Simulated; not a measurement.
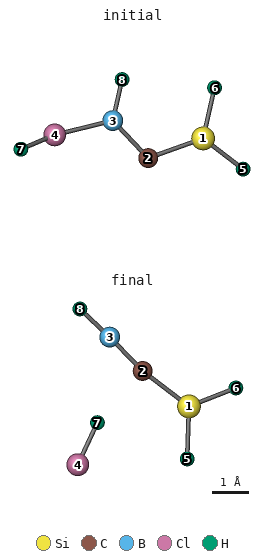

The structure of CH4BClSi before (top) and after (bottom) a relaxation, at one scale.

Style: ball-and-stick. Shown at a tilt.



Computed with an electronic-structure code, RKS PBE-D4/def2-SVP. Set-up: force threshold 0.03 eV/Å; at most 250 steps.

Question: Summarise the run.

Answer: The atom that moves furthest after the best rigid fit is H7 (2.43 Å). By element the largest moves are H 2.43 Å, Cl 1.95 Å, C 1.50 Å, B 1.38 Å, Si 0.44 Å. Among the contacts that change: B3–Cl4 1.765 → 3.755 Å, C2–B3 1.505 → 1.372 Å, Si1–H5 1.481 → 1.496 Å, Si1–C2 1.713 → 1.706 Å. Bonds break, among them: B3–Cl4 (1.76 → 3.75 Å). Bond angles that change, for instance: Si1–C2–B3 115.9° → 171.6°, C2–B3–H8 122.6° → 177.5°. The energy falls by 277.7 kJ/mol in 39 accepted moves (41 points after the start). Largest force component: 6.4 eV/Å at the start, 0.009 eV/Å at the end. The line search rejected the trial steps at points 25, 32 of the run, counted from 0.

Cost: a run of the calculation behind this (8 atoms in its input) needed 66 s of wall time on 2 threads of Intel Xeon Platinum 8259CL. Launch command: `dft run in.yaml --threads 2 --pin off --events-out ev --progress --plain --max-ram 4352MiB`. The host was shared with other jobs. The program was a development build.
